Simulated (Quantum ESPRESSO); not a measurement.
**Relaxation of cell and atoms of DyAgB4F16**

System: DyAgB4F16 (22 atoms in the cell).
Method: Kohn-Sham DFT of a periodic cell, PBE with D3(BJ), SSSP 1.3 efficiency PBE, spin-polarised (Quantum ESPRESSO 7.5).

The structure was built on a prototype by a generator; it need not be a known phase. The run did not end well.

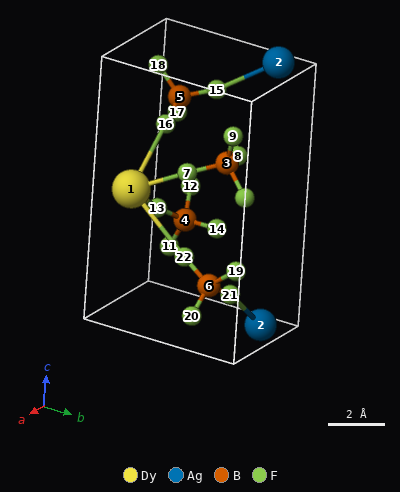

**Figure 1.** The structure as given in the input (ball-and-stick view of the cell of the calculation, seen slightly off an axis; atoms are numbered from 1 in the order of the input). An atom can appear more than once, as a periodic image.

**The input**
```
&CONTROL
  calculation = 'vc-relax'
  prefix = 'pwscf'
  outdir = './tmp'
  pseudo_dir = './pseudo'
  tprnfor = .true.
  tstress = .true.
  disk_io = 'low'
  nstep = 40
  forc_conv_thr = 0.0004
  etot_conv_thr = 1d-05
/
&SYSTEM
  ibrav = 0
  nat = 22
  ntyp = 4
  ecutwfc = 60
  ecutrho = 440
  nbnd = 105
  occupations = 'smearing'
  smearing = 'fd'
  degauss = 0.00367493
  nspin = 2
  starting_magnetization(1) = 0.25
  starting_magnetization(2) = 0
  starting_magnetization(3) = 0
  starting_magnetization(4) = 0
  vdw_corr = 'grimme-d3'
  dftd3_version = 4
/
&ELECTRONS
  conv_thr = 4.4d-09
  electron_maxstep = 120
  mixing_beta = 0.3
/
&IONS
  ion_dynamics = 'bfgs'
/
&CELL
  cell_dynamics = 'bfgs'
  press = 0
  press_conv_thr = 0.3
/
ATOMIC_SPECIES
Dy   162.5000 Dy.paw.z_20.atompaw.wentzcovitch.v1.2.upf
Ag   107.8682 Ag_ONCV_PBE-1.0.oncvpsp.upf
B     10.8100 b_pbe_v1.4.uspp.F.UPF
F     18.9984 f_pbe_v1.4.uspp.F.UPF
CELL_PARAMETERS angstrom
   4.4071500000   -4.2086500000   -0.0192700000
   4.4071500000    4.2086500000   -0.0192700000
  -2.3059600000    0.0000000000    9.2814400000
ATOMIC_POSITIONS crystal
Dy     0.8203200000    0.1796800000    0.5000000000
Ag     0.1754100000    0.8245900000    0.0000000000
B      0.6806800000    0.7380300000    0.6744500000
B      0.2619700000    0.3193200000    0.3255500000
B      0.2961900000    0.2423000000    0.7867800000
B      0.7577000000    0.7038100000    0.2132200000
F      0.7810200000    0.5223800000    0.6148000000
F      0.4597700000    0.7150800000    0.6666200000
F      0.8019500000    0.8150400000    0.8074900000
F      0.7188000000    0.8843800000    0.5730800000
F      0.1849600000    0.1980500000    0.1925100000
F      0.1156200000    0.2811900000    0.4269200000
F      0.4776200000    0.2189800000    0.3852000000
F      0.2849200000    0.5402300000    0.3333800000
F      0.2394800000    0.4586800000    0.8429000000
F      0.4646600000    0.2318600000    0.7054200000
F      0.0869400000    0.1499000000    0.6830900000
F      0.3384700000    0.1060500000    0.8904700000
F      0.8501000000    0.9130600000    0.3169100000
F      0.8939500000    0.6615300000    0.1095300000
F      0.5413200000    0.7605200000    0.1571000000
F      0.7681400000    0.5353400000    0.2945800000
K_POINTS automatic
4 4 2 0 0 0
```

Launch command:
```bash
OMP_NUM_THREADS=1 mpirun -n 4 pw.x -nk 2 -in pw.in > pw.out
```

**The program's output**
```
This program is part of the open-source Quantum ESPRESSO suite
     for quantum simulation of materials; please cite
         "P. Giannozzi et al., J. Phys.:Condens. Matter 21 395502 (2009);
         "P. Giannozzi et al., J. Phys.:Condens. Matter 29 465901 (2017);
         "P. Giannozzi et al., J. Chem. Phys. 152 154105 (2020);
          URL
     in publications or presentations arising from this work. More details at

     file Dy.paw.z_20.atompaw.wentzcovitch.v1.2.upf: wavefunction(s)  6S 0P 5D 0D 4F 0F renormalized
     Message from routine setup:
     using ibrav=0 with symmetry is DISCOURAGED, use correct ibrav instead

     K-points division:     npool     =       2
     Subspace diagonalization in iterative solution of the eigenvalue problem:
     a serial algorithm will be used

     --------------------
     sticks:   dense  smooth     PW     G-vecs:    dense   smooth      PW
     Min        2325    1269    352               180922    72932   10829
     Max        2326    1270    353               180925    72933   10830
     Sum        4651    2539    705               361847   145865   21659

     Using Slab Decomposition

     bravais-lattice index     =            0
     lattice parameter (alat)  =      11.5159  a.u.
     unit-cell volume          =    2320.9755 (a.u.)^3
     number of atoms/cell      =           22
     number of atomic types    =            4
     number of electrons       =       163.00
     number of Kohn-Sham states=          105
     kinetic-energy cutoff     =      60.0000  Ry
     charge density cutoff     =     440.0000  Ry
     scf convergence threshold =      4.4E-09
     mixing beta               =       0.3000
     number of iterations used =            8  plain     mixing
     energy convergence thresh.=      1.0E-05
     force convergence thresh. =      4.0E-04
     press convergence thresh. =      3.0E-01
     Exchange-correlation=  SLA  PW   PBX  PBC
                           (   1   4   3   4   0   0   0)
     nstep                     =           40

     celldm(1)=  11.515873  celldm(2)=   0.000000  celldm(3)=   0.000000
     celldm(4)=   0.000000  celldm(5)=   0.000000  celldm(6)=   0.000000

     crystal axes: (cart. coord. in units of alat)
               a(1) = (   0.723202  -0.690629  -0.003162 )
               a(2) = (   0.723202   0.690629  -0.003162 )
               a(3) = (  -0.378402   0.000000   1.523061 )

     reciprocal axes: (cart. coord. in units 2 pi/alat)
               b(1) = (  0.692121 -0.723978  0.171957 )
               b(2) = (  0.692121  0.723978  0.171957 )
               b(3) = (  0.002874  0.000000  0.657286 )

     PseudoPot. # 1 for Dy read from file:
     Dy.paw.z_20.atompaw.wentzcovitch.v1.2.upf
     Pseudo is Projector augmented-wave + core cor, Zval = 20.0
     Generated using ATOMPAW code
     Shape of augmentation charge: BESSEL
     Using radial grid of 1112 points,  8 beta functions with:
                l(1) =   0
                l(2) =   0
                l(3) =   1
                l(4) =   1
                l(5) =   2
                l(6) =   2
                l(7) =   3
                l(8) =   3
     Q(r) pseudized with 0 coefficients

     PseudoPot. # 2 for Ag read from file:
     Ag_ONCV_PBE-1.0.oncvpsp.upf
     Pseudo is Norm-conserving, Zval = 19.0
     Generated using ONCVPSP code by D. R. Hamann
     Using radial grid of 1398 points,  6 beta functions with:
                l(1) =   0
                l(2) =   0
                l(3) =   1
                l(4) =   1
                l(5) =   2
                l(6) =   2

     PseudoPot. # 3 for B  read from file:
     b_pbe_v1.4.uspp.F.UPF
     Pseudo is Ultrasoft + core correction, Zval =  3.0
     Generated by new atomic code, or converted to UPF format
     Using radial grid of  781 points,  4 beta functions with:
                l(1) =   0
                l(2) =   0
                l(3) =   1
                l(4) =   1
     Q(r) pseudized with  8 coefficients,  rinner =    1.100   1.100   1.100

     PseudoPot. # 4 for F  read from file:
     f_pbe_v1.4.uspp.F.UPF
     Pseudo is Ultrasoft, Zval =  7.0
     Generated by new atomic code, or converted to UPF format
     Using radial grid of  799 points,  4 beta functions with:
                l(1) =   0
                l(2) =   0
                l(3) =   1
                l(4) =   1
     Q(r) pseudized with  8 coefficients,  rinner =    0.950   0.950   0.950

     atomic species   valence    mass     pseudopotential
     Dy               20.00   162.50000     Dy( 1.00)
     Ag               19.00   107.86820     Ag( 1.00)
     B                 3.00    10.81000     B ( 1.00)
     F                 7.00    18.99840     F ( 1.00)

     Starting magnetic structure
     atomic species   magnetization
     Dy              0.250
     Ag              0.000
     B               0.000
     F               0.000

      2 Sym. Ops. (no inversion) found

   Cartesian axes

     site n.     atom                  positions (alat units)
         1        Dy     tau(   1) = (   0.5340012  -0.4424445   0.7583684  )
         2        Ag     tau(   2) = (   0.7232023   0.4483425  -0.0031622  )
         3        B      tau(   3) = (   0.7708010   0.0396076   1.0227424  )
         4        B      tau(   4) = (   0.2972014   0.0396076   0.4939944  )
         5        B      tau(   5) = (   0.0917179  -0.0372180   1.1966113  )
         6        B      tau(   6) = (   0.9762845  -0.0372180   0.3201256  )
         7        F      tau(   7) = (   0.7099802  -0.1786243   0.9322565  )
         8        F      tau(   8) = (   0.5974037   0.1763245   1.0115880  )
         9        F      tau(   9) = (   0.8638549   0.0090403   1.2247435  )
        10        F      tau(  10) = (   0.9425687   0.1143543   0.8677664  )
        11        F      tau(  11) = (   0.2041475   0.0090403   0.2919934  )
        12        F      tau(  12) = (   0.1254264   0.1143474   0.6489705  )
        13        F      tau(  13) = (   0.3580222  -0.1786243   0.5844804  )
        14        F      tau(  14) = (   0.4705987   0.1763245   0.5051489  )
        15        F      tau(  15) = (   0.1859557   0.1513859   1.2815806  )
        16        F      tau(  16) = (   0.2367923  -0.1607784   1.0721953  )
        17        F      tau(  17) = (  -0.0871996   0.0434820   1.0396389  )
        18        F      tau(  18) = (  -0.0154780  -0.1605160   1.3548346  )
        19        F      tau(  19) = (   1.1552020   0.0434820   0.4770979  )
        20        F      tau(  20) = (   1.0834804  -0.1605160   0.1619022  )
        21        F      tau(  21) = (   0.8820467   0.1513859   0.2351563  )
        22        F      tau(  22) = (   0.8312100  -0.1607784   0.4445416  )

     --------------------------------------------
     DFT-D3 Dispersion Correction (3-body terms):
     --------------------------------------------
       Reference C6 values for interpolation:

         atom   Coordination number   C6
         B          0.000           214.36
         B          0.971           150.74
         B          1.944           106.23
         B          2.913            62.89
         B          4.586            56.06
         F          0.000            19.38
         F          0.998            14.27
         Ag         0.000           853.49
         Ag         0.968           537.23
         Dy         0.000          5234.66
         Dy         2.897          1088.87

       Values used:

         atom   Coordination number  R0_AB[au]  C6      C8
         Dy         6.903            3.925   1088.87 231832.82
         Ag         1.700            3.147    537.25  47743.41
         B          4.115            3.039     56.11   2235.85
         B          4.115            3.039     56.11   2235.85
         B          4.063            3.039     56.16   2237.81
         B          4.063            3.039     56.16   2237.81
         F          2.036            2.173     14.27    244.15
         F          1.070            2.173     14.32    244.96
         F          1.227            2.173     14.28    244.38
         F          2.043            2.173     14.27    244.15
         F          1.227            2.173     14.28    244.38
         F          2.043            2.173     14.27    244.15
         F          2.036            2.173     14.27    244.15
         F          1.070            2.173     14.32    244.96
         F          1.369            2.173     14.27    244.22
         F          1.247            2.173     14.28    244.34
         F          2.023            2.173     14.27    244.15
         F          1.395            2.173     14.27    244.21
         F          2.023            2.173     14.27    244.15
         F          1.395            2.173     14.27    244.21
         F          1.369            2.173     14.27    244.22
         F          1.247            2.173     14.28    244.34

         Molecular C6 ( Ry / a.u.^6 ) =     20102.29

     number of k points=    14  Fermi-Dirac smearing, width (Ry)=  0.0037
                       cart. coord. in units 2pi/alat
        k(    1) = (   0.0000000   0.0000000   0.0000000), wk =   0.0312500
        k(    2) = (  -0.0014370   0.0000000  -0.3286432), wk =   0.0312500
        k(    3) = (   0.1730303   0.1809944   0.0429891), wk =   0.1250000
        k(    4) = (   0.1715934   0.1809944  -0.2856541), wk =   0.1250000
        k(    5) = (  -0.3460607  -0.3619889  -0.0859783), wk =   0.0625000
        k(    6) = (  -0.3474976  -0.3619889  -0.4146215), wk =   0.0625000
        k(    7) = (   0.3460607   0.0000000   0.0859783), wk =   0.0625000
        k(    8) = (   0.3446237   0.0000000  -0.2426650), wk =   0.0625000
        k(    9) = (  -0.1730303  -0.5429833  -0.0429891), wk =   0.1250000
        k(   10) = (  -0.1744673  -0.5429833  -0.3716324), wk =   0.1250000
        k(   11) = (   0.0000000  -0.3619889   0.0000000), wk =   0.0625000
        k(   12) = (  -0.0014370  -0.3619889  -0.3286432), wk =   0.0625000
        k(   13) = (  -0.6921213   0.0000000  -0.1719565), wk =   0.0312500
        k(   14) = (  -0.6935583   0.0000000  -0.5005998), wk =   0.0312500

     Dense  grid:   361847 G-vectors     FFT dimensions: (  80,  80, 125)

     Smooth grid:   145865 G-vectors     FFT dimensions: (  60,  60,  90)

     Generating pointlists ...
     new r_m :   0.1485 (alat units)  1.7099 (a.u.) for type    1
     new r_m :   0.1684 (alat units)  1.9395 (a.u.) for type    2
     new r_m :   0.0912 (alat units)  1.0503 (a.u.) for type    3
     new r_m :   0.0912 (alat units)  1.0503 (a.u.) for type    4

     Initial potential from superposition of free atoms

     starting charge     162.9948, renormalised to     163.0000
     Starting wfcs are  122 randomized atomic wfcs
     Checking if some PAW data can be deallocated...

     Self-consistent Calculation

     iteration #  1     ecut=    60.00 Ry     beta= 0.30
     Davidson diagonalization with overlap
     ethr =  1.00E-02,  avg # of iterations =  6.1

     total energy              =   -1869.92120901 Ry
     estimated scf accuracy    <       2.07758284 Ry

     total magnetization       =     5.00 Bohr mag/cell
     absolute magnetization    =     5.08 Bohr mag/cell

     iteration #  2     ecut=    60.00 Ry     beta= 0.30
     Davidson diagonalization with overlap
     ethr =  1.27E-03,  avg # of iterations =  2.1

     total energy              =   -1869.96892516 Ry
     estimated scf accuracy    <       0.52332767 Ry

     total magnetization       =     4.54 Bohr mag/cell
     absolute magnetization    =     4.60 Bohr mag/cell

     iteration #  3     ecut=    60.00 Ry     beta= 0.30
     Davidson diagonalization with overlap
     ethr =  3.21E-04,  avg # of iterations =  3.5

     total energy              =   -1870.22112976 Ry
     estimated scf accuracy    <       0.28991532 Ry

     total magnetization       =     5.00 Bohr mag/cell
     absolute magnetization    =     5.07 Bohr mag/cell

     iteration #  4     ecut=    60.00 Ry     beta= 0.30
     Davidson diagonalization with overlap
     ethr =  1.78E-04,  avg # of iterations =  2.1

     total energy              =   -1870.18627622 Ry
     estimated scf accuracy    <       0.12724260 Ry

     total magnetization       =     5.00 Bohr mag/cell
     absolute magnetization    =     5.04 Bohr mag/cell

     iteration #  5     ecut=    60.00 Ry     beta= 0.30
     Davidson diagonalization with overlap
     ethr =  7.81E-05,  avg # of iterations =  5.6

     total energy              =   -1870.22581702 Ry
     estimated scf accuracy    <       0.06208633 Ry

     total magnetization       =     5.00 Bohr mag/cell
     absolute magnetization    =     5.01 Bohr mag/cell

     iteration #  6     ecut=    60.00 Ry     beta= 0.30
     Davidson diagonalization with overlap
     ethr =  3.81E-05,  avg # of iterations =  2.5

     total energy              =   -1870.23019096 Ry
     estimated scf accuracy    <       0.04217044 Ry

     total magnetization       =     4.86 Bohr mag/cell
     absolute magnetization    =     4.86 Bohr mag/cell

     iteration #  7     ecut=    60.00 Ry     beta= 0.30
     Davidson diagonalization with overlap
     ethr =  2.59E-05,  avg # of iterations =  3.8

     total energy              =   -1870.24684299 Ry
     estimated scf accuracy    <       0.00913890 Ry

     total magnetization       =     5.00 Bohr mag/cell
     absolute magnetization    =     5.01 Bohr mag/cell

     iteration #  8     ecut=    60.00 Ry     beta= 0.30
     Davidson diagonalization with overlap
     ethr =  5.61E-06,  avg # of iterations =  9.6

     total energy              =   -1870.24951207 Ry
     estimated scf accuracy    <       0.01677892 Ry

     total magnetization       =     5.00 Bohr mag/cell
     absolute magnetization    =     5.01 Bohr mag/cell

     iteration #  9     ecut=    60.00 Ry     beta= 0.30
     Davidson diagonalization with overlap
     ethr =  5.61E-06,  avg # of iterations =  1.8

     total energy              =   -1870.24934061 Ry
     estimated scf accuracy    <       0.00959882 Ry

     total magnetization       =     5.00 Bohr mag/cell
     absolute magnetization    =     5.01 Bohr mag/cell

     iteration # 10     ecut=    60.00 Ry     beta= 0.30
     Davidson diagonalization with overlap
     ethr =  5.61E-06,  avg # of iterations =  2.2

     total energy              =   -1870.24935591 Ry
     estimated scf accuracy    <       0.00473092 Ry

     total magnetization       =     5.00 Bohr mag/cell
     absolute magnetization    =     5.00 Bohr mag/cell

[... 100 further cycles ...]
     iteration #111     ecut=    60.00 Ry     beta= 0.30
     Davidson diagonalization with overlap
     ethr =  2.44E-11,  avg # of iterations =  4.5

     total energy              =   -1870.25245197 Ry
     estimated scf accuracy    <       0.00000782 Ry

     total magnetization       =     4.98 Bohr mag/cell
     absolute magnetization    =     4.99 Bohr mag/cell

     iteration #112     ecut=    60.00 Ry     beta= 0.30
     Davidson diagonalization with overlap
     ethr =  2.44E-11,  avg # of iterations =  5.5

     total energy              =   -1870.25262510 Ry
     estimated scf accuracy    <       0.00001317 Ry

     total magnetization       =     4.98 Bohr mag/cell
     absolute magnetization    =     4.99 Bohr mag/cell

     iteration #113     ecut=    60.00 Ry     beta= 0.30
     Davidson diagonalization with overlap
     ethr =  2.44E-11,  avg # of iterations =  4.7

     total energy              =   -1870.25178412 Ry
     estimated scf accuracy    <       0.00000283 Ry

     total magnetization       =     4.98 Bohr mag/cell
     absolute magnetization    =     4.99 Bohr mag/cell

     iteration #114     ecut=    60.00 Ry     beta= 0.30
     Davidson diagonalization with overlap
     ethr =  2.44E-11,  avg # of iterations =  6.0

     total energy              =   -1870.25245849 Ry
     estimated scf accuracy    <       0.00000281 Ry

     total magnetization       =     4.98 Bohr mag/cell
     absolute magnetization    =     4.99 Bohr mag/cell

     iteration #115     ecut=    60.00 Ry     beta= 0.30
     Davidson diagonalization with overlap
     ethr =  2.44E-11,  avg # of iterations =  5.4

     total energy              =   -1870.25236776 Ry
     estimated scf accuracy    <       0.00000277 Ry

     total magnetization       =     4.98 Bohr mag/cell
     absolute magnetization    =     4.99 Bohr mag/cell

     iteration #116     ecut=    60.00 Ry     beta= 0.30
     Davidson diagonalization with overlap
     ethr =  2.44E-11,  avg # of iterations =  5.5

     total energy              =   -1870.25243428 Ry
     estimated scf accuracy    <       0.00000290 Ry

     total magnetization       =     4.98 Bohr mag/cell
     absolute magnetization    =     4.99 Bohr mag/cell

     iteration #117     ecut=    60.00 Ry     beta= 0.30
     Davidson diagonalization with overlap
     ethr =  2.44E-11,  avg # of iterations =  5.7

     total energy              =   -1870.25198426 Ry
     estimated scf accuracy    <       0.00000431 Ry

     total magnetization       =     4.98 Bohr mag/cell
     absolute magnetization    =     4.99 Bohr mag/cell

     iteration #118     ecut=    60.00 Ry     beta= 0.30
     Davidson diagonalization with overlap
     ethr =  2.44E-11,  avg # of iterations =  5.9

     total energy              =   -1870.25224448 Ry
     estimated scf accuracy    <       0.00000222 Ry

     total magnetization       =     4.98 Bohr mag/cell
     absolute magnetization    =     4.99 Bohr mag/cell

     iteration #119     ecut=    60.00 Ry     beta= 0.30
     Davidson diagonalization with overlap
     ethr =  2.44E-11,  avg # of iterations =  5.6

     total energy              =   -1870.25171445 Ry
     estimated scf accuracy    <       0.00000427 Ry

     total magnetization       =     4.98 Bohr mag/cell
     absolute magnetization    =     4.99 Bohr mag/cell

     iteration #120     ecut=    60.00 Ry     beta= 0.30
     Davidson diagonalization with overlap
     ethr =  2.44E-11,  avg # of iterations =  6.0

     total energy              =   -1870.25253782 Ry
     estimated scf accuracy    <       0.00000005 Ry

     total magnetization       =     4.98 Bohr mag/cell
     absolute magnetization    =     4.99 Bohr mag/cell

     End of self-consistent calculation

     convergence NOT achieved after 120 iterations: stopping

=------------------------------------------------------------------------------=
   JOB DONE.
=------------------------------------------------------------------------------=
```

**What the run reported**

```json
{"quantity": "outcome", "value": "not converged"}
{"quantity": "space group (tolerance 0.01 Å)", "value": "C2 (5)"}
{"quantity": "electrons treated", "value": "163"}
{"quantity": "free energy", "value": "−25446.0821 eV"}
{"quantity": "Fermi energy", "value": "0.770 eV"}
{"quantity": "gap on the k-point mesh", "value": "0.33 eV"}
{"quantity": "net moment of the cell", "value": "4.98 μB"}
{"quantity": "integrated absolute moment", "value": "4.99 μB"}
{"quantity": "hardware", "value": "4 threads of Arm Neoverse V2, 24 GiB of memory available, shared host"}
{"quantity": "wall time", "value": "77 min (CPU time 5.2 h)"}
{"quantity": "peak memory", "value": "5.1 GiB"}
```

**Diagnosis**

The run did not converge. Its last values are not results.
